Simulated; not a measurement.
KH: single-point calculation

The run: single-point calculation of KH (F-43m, 2 atoms in the cell). Method and program: DFT, PBEsol, plane waves, PAW.

The structure was built on a prototype by a generator. The run did not end well. The geometry comes from this level: r2SCAN. Figures and captions count atoms from 1; the log counts them from 0 in places.

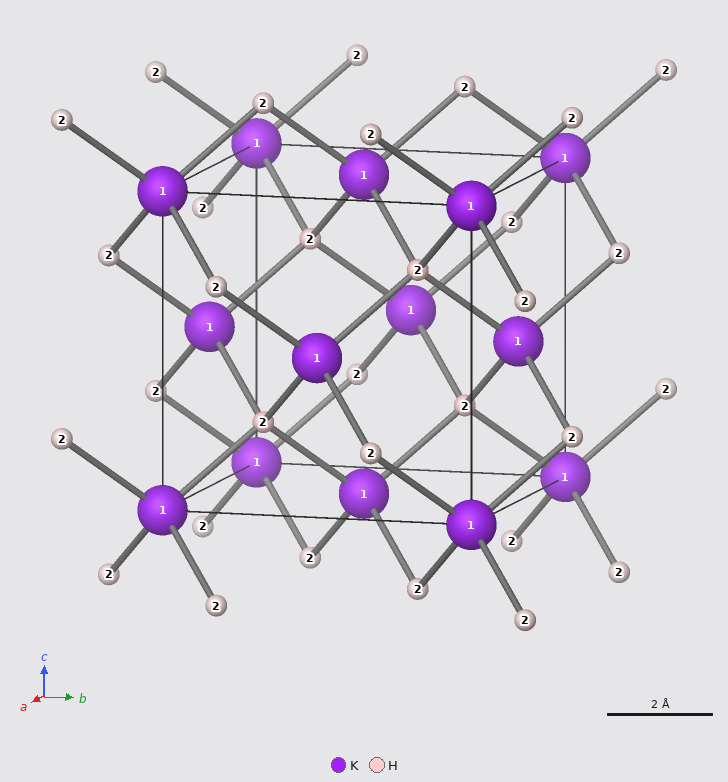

**Figure 1.** The structure as given in the input (ball-and-stick view of the cell 4 times as large as that of the calculation, set on its symmetry axes, seen slightly off an axis; neighbours outside the cell are drawn fainter; atoms are numbered from 1 in the order of the input). An atom can appear more than once, as a periodic image. Near neighbours in the periodic cell (some may lie outside the picture): K has 4 H at 2.69 Å; H has 4 K at 2.69 Å.

The input
```yaml
crystal:
  lattice:
    - [0.0, 3.104228787, 3.104228787]
    - [3.104228787, 0.0, 3.104228787]
    - [3.104228787, 3.104228787, 0.0]
  atoms:
    - { symbol: K, position: [0.0, 0.0, 0.0] }
    - { symbol: H, position: [0.25, 0.25, 0.25] }
kpoints:
  mp_grid: { grid: [4, 4, 4] }
hamiltonian:
  xc: pbesol
scf:
  occupations: { method: fixed }
output:
  optics:
    e_range: [0.5, 10]
    de: 0.2
    sigma: 0.4
    scissors: -6.6
    scheme: gaussian
    bands: auto
  write_density: true
  write_potential: true
  elf: true
  volumetric_format: npy
```

Launch command:
```bash
dft run input.yaml --threads 4 --pin off --max-ram 3686MiB --backend cpu --events-out ev --progress --plain --runs-dir out
```

Log
```
Engine: dft, aarch64-unknown-linux-gnu
Pseudopotentials: kind: paw
Pseudopotential: K, paw, valence charge 9, recommended cutoff 420 eV (normal), K.paw
Pseudopotential: H, paw, valence charge 1, recommended cutoff 420 eV (normal), H.paw
Functional definition: PBEsol
  exchange = pbesol_x
  correlation = pbesol_c
Crystal: 2 atoms, lattice volume = 59.826 Å³
Basis set: ecut = 420 eV, 1211 PW (Γ)
Bands: 9, of which v1, the nominal top of the filled ones, is band 5 counted from 1 (4 counted from 0)
Symmetry: 24 space group operations
Space group: F-43m (ITA 216), of the structure as read, at distance tolerance 3.9e-5 Å
k-points: 8 of 64 (time reversal used)
Non-local potential: K, projectors of the file, l = 0: 3, l = 1: 2, l = 2: 2
Non-local potential: H, projectors of the file, l = 0: 2, l = 1: 1
PAW form: soft (Blöchl's): semilocal exchange-correlation on the pseudo side does not see the compensation charge
PAW frozen core: K, regenerated for the run's functional, and the local potential with it (the file was generated under x = pbe(κ = 0.804, μ = 0.2195149727645171), c = pbe(β = 0.06672455060314922))
PAW one-centre angular grid: K, 110 points (default); XC on 64 Gauss nodes
PAW one-centre angular grid: H, 110 points (default); XC on 64 Gauss nodes
Initial density: superposition of atomic densities (neutral atoms: chi_scale 0, normalization atom), corrected by the library's trained network
Initial wavefunctions: pseudopotential atomic-orbital guess
Functional: x = pbesol(κ = 0.804, μ = 0.12345679012345678), c = pbesol(β = 0.046)
SCF iter   1: F=—  HF=-1531.917224 eV  |F-HF|=—  |Δ(HF+E_count)|=         —  Δρ=3.21e-3  dr2=5.11e-3  ethr=1.77e-3  ⟨swp⟩=4.8  Hψ=460  notcnv=0  defer=9
preconditioner: auto → none  [insulator: Δε(μ)=3.425 eV  Ē_g=15.802 eV  n_scr=14 (ndim 8)  ℏωp=13.6 eV  f_vac=0.179  ε∞_Penn≈1.7]
SCF iter   2: F=—  HF=-1531.915701 eV  |F-HF|=—  |Δ(HF+E_count)|=   1.52e-3  Δρ=8.58e-4  dr2=2.10e-4  ethr=5.11e-5  ⟨swp⟩=2.1  Hψ=157  notcnv=0  defer=12
SCF iter   3: F=—  HF=-1531.915818 eV  |F-HF|=—  |Δ(HF+E_count)|=   1.17e-4  Δρ=2.41e-4  dr2=1.70e-5  ethr=2.10e-6  ⟨swp⟩=2.0  Hψ=100  notcnv=0  defer=12
SCF iter   4: F=—  HF=-1531.915854 eV  |F-HF|=—  |Δ(HF+E_count)|=   3.58e-5  Δρ=2.72e-5  dr2=5.81e-7  ethr=1.70e-7  ⟨swp⟩=2.0  Hψ=100  notcnv=0  defer=11
SCF iter   5: F=—  HF=-1531.915853 eV  |F-HF|=—  |Δ(HF+E_count)|=   8.85e-7  Δρ=5.84e-6  dr2=1.20e-8  ethr=5.81e-9  ⟨swp⟩=3.0  Hψ=112  notcnv=0
SCF iter   6: F=—  HF=-1531.915853 eV  |F-HF|=—  |Δ(HF+E_count)|=   1.93e-8  Δρ=8.93e-7  dr2=2.20e-10  ethr=1.20e-10  ⟨swp⟩=2.4  Hψ=105  notcnv=0
SCF iter   7: F=-1531.915853 eV  HF=-1531.915853 eV  |F-HF|=1.21e-11  |Δ(HF+E_count)|=  2.58e-10  Δρ=1.55e-7  dr2=5.31e-12  ethr=1.00e-12  ⟨swp⟩=4.8  Hψ=365  notcnv=0
SCF 1 converged in 7 iterations: F = -1531.915853 eV  dr2 = 5.31e-12
  greatest PAW one-centre occupation: 0.987 electrons in one spin orbital (limit 2), on the K atom at site 0 (counted from 0), in its partial waves of l = 0
```

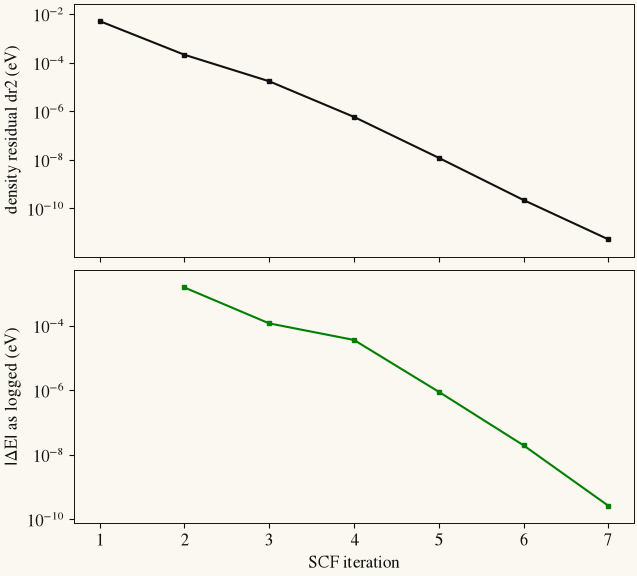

**Figure 2.** Convergence of the self-consistent field: density residual dr2 and size of the energy change against the SCF iteration. The residual falls at every step. The field converged; the run failed or was cut off later.

```
NSCF: frozen V_eff on 8 k-points
WARN: output.optics: the band pass at 41 bands failed: optics analysis refused: output.optics.scissors = -6.6 eV cannot be applied: the least direct gap is 3.650552 eV, at k = (0.000000, -0.500000, -0.500000) in fractional coordinates (k-point 6, solve channel 0, both counted from 0), and the shift would move that transition to zero photon energy or below. Give a shift above -3.650552 eV, or none. The run goes on with spectra that are summed over 9 bands without it; where that sum gives spectra that were to be completed, the notice optics_band_completion says what they give
WARN: output.optics: not made: optics analysis refused: output.optics.scissors = -6.6 eV cannot be applied: the least direct gap is 3.650552 eV, at k = (0.000000, -0.500000, -0.500000) in fractional coordinates (k-point 6, solve channel 0, both counted from 0), and the shift would move that transition to zero photon energy or below. Give a shift above -3.650552 eV, or none. The run goes on to what it still can, and will not end as completed
SCF converged after 7 iterations
Free energy (F): -1531.915853 eV
Harris-Foulkes:  -1531.915853 eV  (|F-HF|=1.21e-11)
Internal energy: -1531.915853 eV  (E = F + TS)
E sigma→0 (E₀):  -1531.915853 eV
Fermi energy:    0.253383 eV
--- Per-component energies (eV) ---
  E_band       = -132.254325
  E_kinetic    = 266.009144
  E_local      = -703.646802  (includes V_loc(G=0)·N_el)
  E_nonlocal   = 14.856213
  E_hartree    = 247.380647
  E_xc         = -141.707254
  E_vxc        = -174.352804  (∫ρ·V_xc dr)
  E_paw        = -762.183143  (= ΣΔE_a)
  E_vpaw       = -29.880328  (= ΣTr[D̂ρ^β])
  E_aug_tail   = -0.001050  (compensation charges beyond the density's cutoff)
  E_ewald      = -452.731493
  E_core_change = 0.107885  (= ΣΔE_core)
  E_smearing   = -0.000000  (= −TS)
  E_closure    = 0.000000  (closes the sum)
  Σ components = -1531.915853   (vs F -1531.915853, Δ=0.00e0)
--- Band table (eV; the first three rows and the last of 8) ---
  k-point 0: bands = ["-28.8218", "-12.3246", "-12.3246", "-12.3246", "-1.3109", "5.8879", "7.1540", "7.1540", "7.1540"]
  k-point 1: bands = ["-28.8163", "-12.4030", "-12.3343", "-12.3343", "-0.7593", "4.4435", "7.2992", "7.2992", "8.4860"]
  k-point 2: bands = ["-28.8109", "-12.4789", "-12.3439", "-12.3439", "-0.1105", "3.7530", "7.0634", "7.0634", "8.1737"]
  k-point 7: bands = ["-28.8073", "-12.4348", "-12.4155", "-12.3777", "0.2475", "4.5198", "5.2523", "6.3550", "9.1776"]
Error: optics analysis refused: output.optics.scissors = -6.6 eV cannot be applied: the least direct gap is 3.650552 eV, at k = (0.000000, -0.500000, -0.500000) in fractional coordinates (k-point 6, solve channel 0, both counted from 0), and the shift would move that transition to zero photon energy or below. Give a shift above -3.650552 eV, or none
```

File rho_z.tsv
```
# z_ang	rho[e/angstrom^3]
# format = dft-planar-average/11
# lattice	0.000000000	3.104228787	3.104228787
# lattice	3.104228787	0.000000000	3.104228787
# lattice	3.104228787	3.104228787	0.000000000
# sites	2
# site	19	0.000000000	0.000000000	0.000000000
# site	1	1.552114393	1.552114393	1.552114393
0.000000	4.395212e-1
0.146335	4.330255e-1
0.292669	4.055674e-1
0.439004	3.590011e-1
0.585339	3.006421e-1
0.731674	2.420607e-1
0.878008	1.932695e-1
1.024343	1.565005e-1
1.170678	1.270651e-1
1.317013	1.014346e-1
1.463347	7.999615e-2
1.609682	6.305880e-2
1.756017	4.985611e-2
1.902352	3.971630e-2
2.048686	3.194834e-2
2.195021	2.603685e-2
2.341356	2.172718e-2
2.487691	1.890555e-2
2.634025	1.775807e-2
2.780360	1.873798e-2
2.926695	2.283422e-2
3.073030	3.192408e-2
3.219364	4.902625e-2
3.365699	7.826962e-2
3.512034	1.233595e-1
3.658369	1.848148e-1
3.804703	2.572147e-1
3.951038	3.290316e-1
4.097373	3.874783e-1
4.243708	4.247462e-1
```

File v_z.tsv
```
# z_ang	v_es[eV]	v_tot[eV]
# format = dft-planar-average/11
# xc	pbesol
# density_cutoff_ev	1680
# datasets	K=:simpson_from_first_knot:soft:shift=-322793	H=:simpson_from_first_knot:soft
# lattice	0.000000000	3.104228787	3.104228787
# lattice	3.104228787	0.000000000	3.104228787
# lattice	3.104228787	3.104228787	0.000000000
# sites	2
# site	19	0.000000000	0.000000000	0.000000000
# site	1	1.552114393	1.552114393	1.552114393
0.000000	-2.852793e0	-1.142573e1
0.146335	-2.642515e0	-1.132468e1
0.292669	-2.170594e0	-1.083784e1
0.439004	-1.471158e0	-1.001247e1
0.585339	-6.301588e-1	-8.967688e0
0.731674	1.212419e-1	-7.936057e0
0.878008	7.735604e-1	-6.943419e0
1.024343	1.373165e0	-5.963184e0
1.170678	2.024989e0	-4.902498e0
1.317013	2.756601e0	-3.767052e0
1.463347	3.467047e0	-2.657284e0
1.609682	4.014890e0	-1.724928e0
1.756017	4.286416e0	-1.103873e0
1.902352	4.423425e0	-6.355501e-1
2.048686	4.463129e0	-3.035361e-1
2.195021	4.420148e0	-7.718124e-2
2.341356	4.308812e0	5.716013e-2
2.487691	4.141852e0	4.959720e-3
2.634025	3.924928e0	-1.455989e-1
2.780360	3.662391e0	-2.729288e-1
2.926695	3.350450e0	-5.752076e-1
3.073030	2.978692e0	-1.177680e0
3.219364	2.506132e0	-2.029437e0
3.365699	1.856622e0	-3.195814e0
3.512034	1.003051e0	-4.665655e0
3.658369	1.804755e-2	-6.284601e0
3.804703	-9.631843e-1	-7.889483e0
3.951038	-1.809471e0	-9.298190e0
4.097373	-2.430649e0	-1.039245e1
4.243708	-2.783696e0	-1.111809e1
```

Outcome

```tsv
quantity	value
outcome	ended with an error
space group (tolerance 0.01 Å)	F-43m (216)
electrons treated	10
free energy	−1531.9159 eV
Fermi energy	0.253 eV
gap on the k-point mesh	3.50 eV
hardware	4 threads of Arm Neoverse V2, 24 GiB of memory available, shared host
wall time	0.75 s (CPU time 1.7 s)
peak memory	0.3 GiB
```

Some settings of this run were drawn to be unusual or wrong. The run ended with an error: “optics analysis refused: output.optics.scissors = -6.6 eV cannot be applied: the least direct gap is 3.650552 eV, at k = (0.000000, -0.500000, -0.500000) in fractional coordinates (k-point 6, solve channel 0, both counted from 0), and the shift would move that transition to zero photon energy or below …” Notes on the run: an analysis step after the SCF failed.
